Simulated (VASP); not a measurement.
## AlGa₃N₂: geometry relaxation (part 1 of 5)

The run: geometry relaxation of AlGa₃N₂ (P-6m2, 6 atoms in the cell). Method and program: Kohn-Sham DFT of a periodic cell, PBE, VASP PAW PBE potentials, recommended, no spin polarisation (VASP 6.6.1).

The structure was built on a prototype by a generator; it need not be a known phase. The run did not end well.

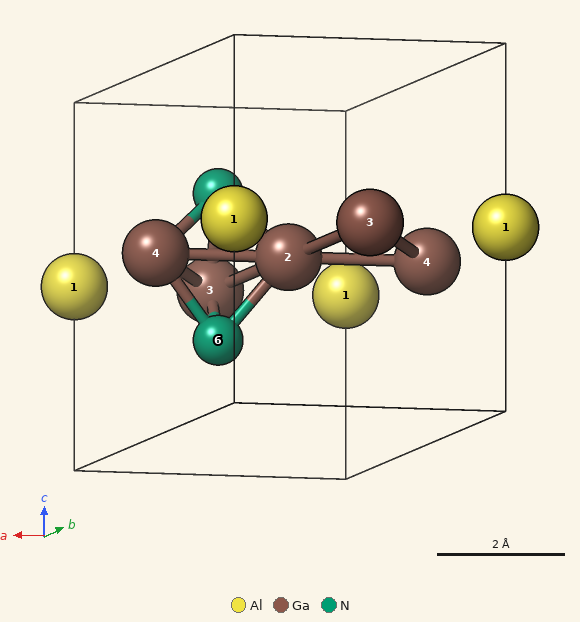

Fig. 1: The input geometry (ball-and-stick view of the cell of the calculation, seen at an oblique angle; atoms are numbered from 1 in the order of the input).

Outcome:

| quantity | value |
| --- | --- |
| outcome | not converged |
| space group (tolerance 0.01 Å) | P-6m2 (187) |
| electrons treated | 52 |
| free energy | −23.8673 eV |
| Fermi energy | 2.111 eV |
| gap on the k-point mesh | none (metallic) |
| pressure | 1.39 GPa |
| final volume | 138.45 Å³ |
| largest force (length of the vector) at the end | 0.322 eV/Å |
| final cell | a = 5.258 Å, b = 5.258 Å, c = 5.782 Å, α = 90.00°, β = 90.00°, γ = 120.00° |
| hardware | 2 threads of Intel Xeon (Sapphire Rapids), 64 GiB of memory available, shared host |
| wall time | 2.6 min (CPU time 5.1 min) |
| peak memory | 0.16 GiB |

The run did not converge. Its last values are not results.

INCAR:
```
SYSTEM = AlGa3N2
ALGO     = Fast           ! electronic algorithm
EDIFF    = 1E-4           ! SCF threshold, eV
EDIFFG   = -0.08          ! ionic threshold
ENCUT    = 520            ! plane-wave cutoff, eV
GGA      = PE             ! functional
IBRION   = 2              ! ionic algorithm
ISIF     = 3              ! what is computed and relaxed
ISMEAR   = 0              ! smearing method
KPAR     = 2            
LASPH    = .TRUE.         ! aspherical terms in the spheres
LCHARG   = .FALSE.        ! write CHGCAR
LREAL    = .FALSE.        ! projectors in reciprocal space
LWAVE    = .FALSE.        ! write WAVECAR
NELM     = 60             ! most SCF steps
NSW      = 24             ! ionic steps
PREC     = Normal         ! precision mode
SIGMA    = 0.15           ! smearing width, eV
```

KPOINTS:
```
k-points
0
G
  4 4 3
  0 0 0
```

POSCAR:
```
AlGa3N2
1.0
    4.3149342700      0.0000000000      0.0000000000
   -2.1574671300      3.7368426900      0.0000000000
    0.0000000000      0.0000000000      6.1177981800
Al Ga N
1 3 2
Direct
    0.0000000000      0.0000000000      0.5000000000
    0.5036465400      0.4963534600      0.5000000000
    0.5036465400      0.0072930800      0.5000000000
    0.9927069200      0.4963534600      0.5000000000
    0.6666666700      0.3333333300      0.6993321000
    0.6666666700      0.3333333300      0.3006679000
```

Run as:
```bash
cat potpaw_PBE.64/Al/POTCAR potpaw_PBE.64/Ga_d/POTCAR potpaw_PBE.64/N/POTCAR > POTCAR
mpirun -np 2 vasp_std > vasp.out
```

OSZICAR:
```
N       E                     dE             d eps       ncg     rms          rms(c)
DAV:   1     0.551200503780E+03    0.55120E+03   -0.26666E+04   510   0.281E+03
DAV:   2     0.762617122913E+02   -0.47494E+03   -0.45971E+03   531   0.671E+02
DAV:   3    -0.112994498847E+02   -0.87561E+02   -0.85533E+02   581   0.202E+02
DAV:   4    -0.172358806244E+02   -0.59364E+01   -0.59222E+01   655   0.577E+01
DAV:   5    -0.173659282283E+02   -0.13005E+00   -0.13003E+00   609   0.791E+00    0.145E+01
RMM:   6    -0.107306192882E+02    0.66353E+01   -0.19765E+01   589   0.203E+01    0.534E+00
RMM:   7    -0.105516933003E+02    0.17893E+00   -0.29602E+00   669   0.989E+00    0.350E+00
RMM:   8    -0.104191943442E+02    0.13250E+00   -0.10858E+00   685   0.484E+00    0.827E-01
RMM:   9    -0.104366813258E+02   -0.17487E-01   -0.15826E-01   699   0.206E+00    0.257E-01
RMM:  10    -0.104480808095E+02   -0.11399E-01   -0.54669E-02   665   0.849E-01    0.143E-01
RMM:  11    -0.104500656736E+02   -0.19849E-02   -0.89646E-03   565   0.430E-01    0.588E-02
RMM:  12    -0.104506038364E+02   -0.53816E-03   -0.44200E-03   468   0.233E-01    0.321E-02
RMM:  13    -0.104506889161E+02   -0.85080E-04   -0.81041E-04   392   0.136E-01
   1 F= -.10450689E+02 E0= -.10440969E+02  d E =-.104507E+02
       N       E                     dE             d eps       ncg     rms          rms(c)
DAV:   1    -0.359246898398E+03   -0.34880E+03   -0.13557E+04   804   0.843E+02    0.980E+01
RMM:   2    -0.101067299875E+03    0.25818E+03   -0.12406E+03   826   0.207E+02    0.558E+01
RMM:   3     0.176670191956E+01    0.10283E+03   -0.38340E+02   602   0.137E+02    0.158E+01
RMM:   4     0.426014737830E+01    0.24934E+01   -0.66748E+01   632   0.442E+01    0.789E+00
RMM:   5     0.150596970618E+01   -0.27542E+01   -0.33778E+01   668   0.252E+01    0.534E+00
RMM:   6     0.763884573698E+00   -0.74209E+00   -0.15176E+01   632   0.190E+01    0.207E+00
RMM:   7     0.654555605679E-01   -0.69843E+00   -0.75333E+00   736   0.911E+00    0.145E+00
RMM:   8    -0.381711362765E+00   -0.44717E+00   -0.48449E+00   622   0.683E+00    0.113E+00
RMM:   9    -0.765639703505E+00   -0.38393E+00   -0.31043E+00   727   0.393E+00    0.813E-01
RMM:  10    -0.115751355670E+01   -0.39187E+00   -0.35603E+00   628   0.417E+00    0.702E-01
RMM:  11    -0.149213287392E+01   -0.33462E+00   -0.27710E+00   739   0.281E+00    0.116E+00
RMM:  12    -0.168697402341E+01   -0.19484E+00   -0.20179E+00   624   0.234E+00    0.994E-01
RMM:  13    -0.184616381266E+01   -0.15919E+00   -0.15245E+00   610   0.182E+00    0.110E+00
RMM:  14    -0.198526491534E+01   -0.13910E+00   -0.13181E+00   545   0.161E+00    0.127E+00
RMM:  15    -0.213446589548E+01   -0.14920E+00   -0.13039E+00   499   0.144E+00    0.149E+00
RMM:  16    -0.227742556723E+01   -0.14296E+00   -0.13043E+00   504   0.138E+00    0.146E+00
RMM:  17    -0.244914122215E+01   -0.17172E+00   -0.13115E+00   480   0.129E+00    0.155E+00
RMM:  18    -0.258084679860E+01   -0.13171E+00   -0.11682E+00   469   0.121E+00    0.167E+00
RMM:  19    -0.270373396030E+01   -0.12289E+00   -0.10914E+00   464   0.111E+00    0.182E+00
RMM:  20    -0.278270412444E+01   -0.78970E-01   -0.83068E-01   499   0.104E+00    0.183E+00
RMM:  21    -0.283470906730E+01   -0.52005E-01   -0.69717E-01   536   0.102E+00    0.175E+00
RMM:  22    -0.288896258497E+01   -0.54254E-01   -0.55080E-01   489   0.874E-01    0.186E+00
RMM:  23    -0.294620349970E+01   -0.57241E-01   -0.47988E-01   453   0.778E-01    0.219E+00
RMM:  24    -0.299592358889E+01   -0.49720E-01   -0.39972E-01   436   0.735E-01    0.221E+00
RMM:  25    -0.305704827966E+01   -0.61125E-01   -0.38330E-01   500   0.707E-01    0.251E+00
RMM:  26    -0.309036798874E+01   -0.33320E-01   -0.32287E-01   442   0.633E-01    0.266E+00
RMM:  27    -0.312300866837E+01   -0.32641E-01   -0.31705E-01   439   0.597E-01    0.283E+00
RMM:  28    -0.310133419311E+01    0.21674E-01   -0.23794E-01   520   0.670E-01    0.243E+00
RMM:  29    -0.309913081428E+01    0.22034E-02   -0.21930E-01   595   0.657E-01    0.201E+00
RMM:  30    -0.310013068461E+01   -0.99987E-03   -0.16473E-01   579   0.619E-01    0.154E+00
RMM:  31    -0.311148864320E+01   -0.11358E-01   -0.14018E-01   524   0.469E-01    0.141E+00
RMM:  32    -0.312163507763E+01   -0.10146E-01   -0.10231E-01   463   0.377E-01    0.143E+00
RMM:  33    -0.312187378006E+01   -0.23870E-03   -0.84830E-02   512   0.348E-01    0.132E+00
RMM:  34    -0.312951339759E+01   -0.76396E-02   -0.66981E-02   434   0.282E-01    0.139E+00
RMM:  35    -0.313223494467E+01   -0.27215E-02   -0.56374E-02   435   0.256E-01    0.137E+00
RMM:  36    -0.313783435202E+01   -0.55994E-02   -0.47073E-02   366   0.230E-01    0.143E+00
RMM:  37    -0.313849665052E+01   -0.66230E-03   -0.38660E-02   408   0.211E-01    0.139E+00
RMM:  38    -0.313999142381E+01   -0.14948E-02   -0.33350E-02   406   0.208E-01    0.140E+00
RMM:  39    -0.314221873575E+01   -0.22273E-02   -0.27827E-02   325   0.177E-01    0.142E+00
RMM:  40    -0.314365273056E+01   -0.14340E-02   -0.24052E-02   312   0.161E-01    0.143E+00
RMM:  41    -0.315657154087E+01   -0.12919E-01   -0.22299E-02   395   0.174E-01    0.157E+00
RMM:  42    -0.315737053106E+01   -0.79899E-03   -0.33977E-02   301   0.174E-01    0.160E+00
RMM:  43    -0.315979885125E+01   -0.24283E-02   -0.36145E-02   339   0.154E-01    0.163E+00
RMM:  44    -0.316193771957E+01   -0.21389E-02   -0.23545E-02   265   0.146E-01    0.166E+00
RMM:  45    -0.316557049548E+01   -0.36328E-02   -0.28167E-02   302   0.139E-01    0.173E+00
RMM:  46    -0.316505229700E+01    0.51820E-03   -0.16049E-02   381   0.139E-01    0.175E+00
RMM:  47    -0.315664973682E+01    0.84026E-02   -0.19065E-02   520   0.237E-01    0.162E+00
RMM:  48    -0.315778887978E+01   -0.11391E-02   -0.12350E-02   423   0.152E-01    0.161E+00
RMM:  49    -0.315942768727E+01   -0.16388E-02   -0.13816E-02   373   0.125E-01    0.163E+00
RMM:  50    -0.316220720417E+01   -0.27795E-02   -0.99335E-03   381   0.114E-01    0.169E+00
RMM:  51    -0.316199277324E+01    0.21443E-03   -0.10998E-02   300   0.102E-01    0.169E+00
RMM:  52    -0.314792854962E+01    0.14064E-01   -0.18810E-02   668   0.418E-01    0.115E+00
RMM:  53    -0.315719259948E+01   -0.92640E-02   -0.10647E-02   516   0.172E-01    0.132E+00
RMM:  54    -0.315713192966E+01    0.60670E-04   -0.79184E-03   436   0.114E-01    0.132E+00
RMM:  55    -0.315592669341E+01    0.12052E-02   -0.79679E-03   393   0.103E-01    0.130E+00
RMM:  56    -0.319051219078E+01   -0.34585E-01   -0.12966E-02   472   0.127E-01    0.101E+00
RMM:  57    -0.321082985431E+01   -0.20318E-01   -0.21317E-02   421   0.176E-01    0.104E+00
RMM:  58    -0.321860098255E+01   -0.77711E-02   -0.54967E-02   313   0.135E-01    0.106E+00
RMM:  59    -0.321846063423E+01    0.14035E-03   -0.15753E-02   362   0.137E-01    0.107E+00
RMM:  60    -0.321929055684E+01   -0.82992E-03   -0.16090E-02   398   0.115E-01
   2 F= -.32192906E+01 E0= -.31451532E+01  d E =0.723140E+01
       N       E                     dE             d eps       ncg     rms          rms(c)
DAV:   1    -0.308504159137E+02   -0.27632E+02   -0.54104E+02   574   0.178E+02    0.306E+01
RMM:   2    -0.124103056331E+02    0.18440E+02   -0.10188E+02   636   0.938E+01    0.113E+01
RMM:   3    -0.117426264274E+02    0.66768E+00   -0.12610E+01   687   0.233E+01    0.106E+01
RMM:   4    -0.912448968980E+01    0.26181E+01   -0.37265E+00   681   0.120E+01    0.401E+00
RMM:   5    -0.883996985872E+01    0.28452E+00   -0.11601E+00   716   0.614E+00    0.188E+00
RMM:   6    -0.880452342844E+01    0.35446E-01   -0.21498E-01   733   0.253E+00    0.805E-01
RMM:   7    -0.879603888777E+01    0.84845E-02   -0.72819E-02   676   0.121E+00    0.149E-01
RMM:   8    -0.879951174106E+01   -0.34729E-02   -0.38936E-02   688   0.608E-01    0.102E-01
RMM:   9    -0.880123436432E+01   -0.17226E-02   -0.21220E-02   590   0.356E-01    0.312E-02
RMM:  10    -0.880284922530E+01   -0.16149E-02   -0.16867E-02   496   0.251E-01    0.220E-02
RMM:  11    -0.880392401782E+01   -0.10748E-02   -0.10963E-02   426   0.174E-01    0.190E-02
RMM:  12    -0.880490744789E+01   -0.98343E-03   -0.98482E-03   383   0.141E-01    0.186E-02
RMM:  13    -0.880556179881E+01   -0.65435E-03   -0.65449E-03   377   0.115E-01    0.155E-02
RMM:  14    -0.880618347255E+01   -0.62167E-03   -0.61229E-03   360   0.981E-02    0.173E-02
RMM:  15    -0.880661364571E+01   -0.43017E-03   -0.42557E-03   348   0.800E-02    0.188E-02
RMM:  16    -0.880707934016E+01   -0.46569E-03   -0.46168E-03   322   0.729E-02    0.197E-02
RMM:  17    -0.880735080552E+01   -0.27147E-03   -0.26584E-03   267   0.613E-02    0.243E-02
RMM:  18    -0.880760491735E+01   -0.25411E-03   -0.25177E-03   211   0.533E-02    0.276E-02
RMM:  19    -0.880779528716E+01   -0.19037E-03   -0.18854E-03   186   0.484E-02    0.295E-02
RMM:  20    -0.880798320376E+01   -0.18792E-03   -0.18508E-03   168   0.452E-02    0.327E-02
RMM:  21    -0.880809823318E+01   -0.11503E-03   -0.11355E-03   156   0.400E-02    0.355E-02
RMM:  22    -0.880821801428E+01   -0.11978E-03   -0.11968E-03   157   0.379E-02    0.379E-02
RMM:  23    -0.880829127153E+01   -0.73257E-04   -0.72891E-04   140   0.348E-02
   3 F= -.88082913E+01 E0= -.87659734E+01  d E =0.164240E+01
       N       E                     dE             d eps       ncg     rms          rms(c)
DAV:   1    -0.203814267501E+02   -0.11573E+02   -0.20551E+02   598   0.124E+02    0.190E+01
RMM:   2    -0.135817702458E+02    0.67997E+01   -0.34515E+01   617   0.554E+01    0.794E+00
RMM:   3    -0.132345457082E+02    0.34722E+00   -0.53197E+00   663   0.150E+01    0.731E+00
RMM:   4    -0.119891452633E+02    0.12454E+01   -0.16908E+00   664   0.800E+00    0.212E+00
RMM:   5    -0.118966567502E+02    0.92489E-01   -0.54966E-01   729   0.434E+00    0.105E+00
RMM:   6    -0.118837683243E+02    0.12888E-01   -0.75437E-02   711   0.159E+00    0.383E-01
RMM:   7    -0.118816621627E+02    0.21062E-02   -0.25922E-02   667   0.849E-01    0.978E-02
RMM:   8    -0.118824454489E+02   -0.78329E-03   -0.11188E-02   661   0.405E-01    0.403E-02
RMM:   9    -0.118830016223E+02   -0.55617E-03   -0.62656E-03   453   0.208E-01    0.198E-02
RMM:  10    -0.118832762245E+02   -0.27460E-03   -0.33386E-03   403   0.157E-01    0.174E-02
RMM:  11    -0.118835153907E+02   -0.23917E-03   -0.25263E-03   370   0.110E-01    0.139E-02
RMM:  12    -0.118836493913E+02   -0.13400E-03   -0.13705E-03   352   0.827E-02    0.156E-02
RMM:  13    -0.118837574648E+02   -0.10807E-03   -0.10537E-03   333   0.618E-02    0.233E-02
RMM:  14    -0.118838114196E+02   -0.53955E-04   -0.64339E-04   322   0.500E-02
   4 F= -.11883811E+02 E0= -.11851869E+02  d E =-.143312E+01
       N       E                     dE             d eps       ncg     rms          rms(c)
DAV:   1    -0.794255372721E+02   -0.67542E+02   -0.11638E+03   672   0.265E+02    0.574E+01
RMM:   2    -0.261831321534E+02    0.53242E+02   -0.39276E+02   627   0.224E+02    0.167E+01
RMM:   3    -0.199646694178E+02    0.62185E+01   -0.53686E+01   582   0.697E+01    0.117E+01
RMM:   4    -0.181466113388E+02    0.18181E+01   -0.11939E+01   651   0.299E+01    0.616E+00
RMM:   5    -0.180498070394E+02    0.96804E-01   -0.34880E+00   724   0.128E+01    0.400E+00
RMM:   6    -0.179541212474E+02    0.95686E-01   -0.13810E+00   593   0.115E+01    0.757E-01
RMM:   7    -0.179249116600E+02    0.29210E-01   -0.27876E-01   657   0.465E+00    0.384E-01
RMM:   8    -0.179270337696E+02   -0.21221E-02   -0.13637E-01   627   0.348E+00    0.253E-01
RMM:   9    -0.179279006966E+02   -0.86693E-03   -0.50135E-02   674   0.181E+00    0.103E-01
RMM:  10    -0.179301183688E+02   -0.22177E-02   -0.22531E-02   745   0.905E-01    0.113E-01
RMM:  11    -0.179303423161E+02   -0.22395E-03   -0.33389E-03   606   0.314E-01    0.127E-01
RMM:  12    -0.179303980192E+02   -0.55703E-04   -0.15778E-03   462   0.193E-01    0.660E-02
RMM:  13    -0.179303973630E+02    0.65626E-06   -0.89421E-04   378   0.150E-01
   5 F= -.17930397E+02 E0= -.17917764E+02  d E =-.747971E+01
       N       E                     dE             d eps       ncg     rms          rms(c)
DAV:   1    -0.341445999151E+02   -0.16214E+02   -0.32811E+02   645   0.189E+02    0.278E+01
RMM:   2    -0.204019316321E+02    0.13743E+02   -0.69017E+01   613   0.868E+01    0.101E+01
RMM:   3    -0.187441512369E+02    0.16578E+01   -0.94114E+00   656   0.236E+01    0.510E+00
RMM:   4    -0.182900680249E+02    0.45408E+00   -0.24790E+00   683   0.116E+01    0.152E+00
RMM:   5    -0.182917036976E+02   -0.16357E-02   -0.56131E-01   706   0.579E+00    0.811E-01
RMM:   6    -0.182908583831E+02    0.84531E-03   -0.10128E-01   732   0.244E+00    0.215E-01
RMM:   7    -0.182928372073E+02   -0.19788E-02   -0.25957E-02   740   0.107E+00    0.828E-02
RMM:   8    -0.182931990257E+02   -0.36182E-03   -0.61602E-03   674   0.499E-01    0.374E-02
RMM:   9    -0.182934355878E+02   -0.23656E-03   -0.26546E-03   532   0.266E-01    0.242E-02
RMM:  10    -0.182935235625E+02   -0.87975E-04   -0.94666E-04   366   0.152E-01
   6 F= -.18293524E+02 E0= -.18284655E+02  d E =-.784283E+01
       N       E                     dE             d eps       ncg     rms          rms(c)
DAV:   1    -0.232032330871E+02   -0.49098E+01   -0.15516E+02   721   0.206E+02    0.147E+01
RMM:   2    -0.191815962576E+02    0.40216E+01   -0.18022E+01   585   0.422E+01    0.657E+00
RMM:   3    -0.184921488569E+02    0.68945E+00   -0.53416E+00   612   0.225E+01    0.255E+00
RMM:   4    -0.184517085147E+02    0.40440E-01   -0.20492E+00   738   0.950E+00    0.102E+00
RMM:   5    -0.183885046788E+02    0.63204E-01   -0.29366E-01   623   0.546E+00    0.377E-01
RMM:   6    -0.183901024196E+02   -0.15977E-02   -0.75588E-02   693   0.210E+00    0.146E-01
RMM:   7    -0.183918250149E+02   -0.17226E-02   -0.18855E-02   732   0.938E-01    0.710E-02
RMM:   8    -0.183920296480E+02   -0.20463E-03   -0.31660E-03   616   0.407E-01    0.224E-02
RMM:   9    -0.183921000662E+02   -0.70418E-04   -0.98180E-04   442   0.202E-01
   7 F= -.18392100E+02 E0= -.18382982E+02  d E =-.794141E+01
       N       E                     dE             d eps       ncg     rms          rms(c)
DAV:   1    -0.651874160656E+02   -0.46795E+02   -0.12195E+04   581   0.126E+03    0.589E+01
RMM:   2    -0.312338891055E+02    0.33954E+02   -0.70820E+02   776   0.178E+02    0.314E+01
RMM:   3    -0.238136105914E+02    0.74203E+01   -0.17284E+02   594   0.114E+02    0.131E+01
RMM:   4    -0.189354345412E+02    0.48782E+01   -0.27055E+01   649   0.331E+01    0.586E+00
RMM:   5    -0.190185789744E+02   -0.83144E-01   -0.54279E+00   690   0.152E+01    0.311E+00
RMM:   6    -0.190068642836E+02    0.11715E-01   -0.28602E+00   604   0.151E+01    0.154E+00
RMM:   7    -0.189433318443E+02    0.63532E-01   -0.52664E-01   645   0.535E+00    0.605E-01
RMM:   8    -0.189526070926E+02   -0.92752E-02   -0.21098E-01   665   0.294E+00    0.333E-01
RMM:   9    -0.189578028311E+02   -0.51957E-02   -0.78834E-02   691   0.173E+00    0.137E-01
RMM:  10    -0.189597764496E+02   -0.19736E-02   -0.32797E-02   691   0.989E-01    0.599E-02
RMM:  11    -0.189608845157E+02   -0.11081E-02   -0.11090E-02   676   0.436E-01    0.554E-02
RMM:  12    -0.189614469084E+02   -0.56239E-03   -0.64898E-03   503   0.262E-01    0.224E-02
RMM:  13    -0.189617204573E+02   -0.27355E-03   -0.28937E-03   363   0.143E-01    0.215E-02
RMM:  14    -0.189619264332E+02   -0.20598E-03   -0.21304E-03   346   0.108E-01    0.169E-02
RMM:  15    -0.189620401952E+02   -0.11376E-03   -0.11394E-03   342   0.800E-02    0.183E-02
RMM:  16    -0.189621207762E+02   -0.80581E-04   -0.85041E-04   322   0.596E-02
   8 F= -.18962121E+02 E0= -.18936227E+02  d E =-.570021E+00
       N       E                     dE             d eps       ncg     rms          rms(c)
DAV:   1    -0.678388304034E+02   -0.48877E+02   -0.11705E+03   722   0.271E+02    0.444E+01
RMM:   2    -0.341483419744E+02    0.33690E+02   -0.16556E+02   607   0.933E+01    0.195E+01
RMM:   3    -0.258346440464E+02    0.83137E+01   -0.18811E+01   647   0.334E+01    0.122E+01
RMM:   4    -0.245454849405E+02    0.12892E+01   -0.11606E+01   615   0.192E+01    0.951E+00
RMM:   5    -0.228953824941E+02    0.16501E+01   -0.59995E+00   668   0.141E+01    0.335E+00
RMM:   6    -0.232347621081E+02   -0.33938E+00   -0.24223E+00   724   0.727E+00    0.439E+00
RMM:   7    -0.229385241987E+02    0.29624E+00   -0.22745E-01   712   0.254E+00    0.362E+00
```
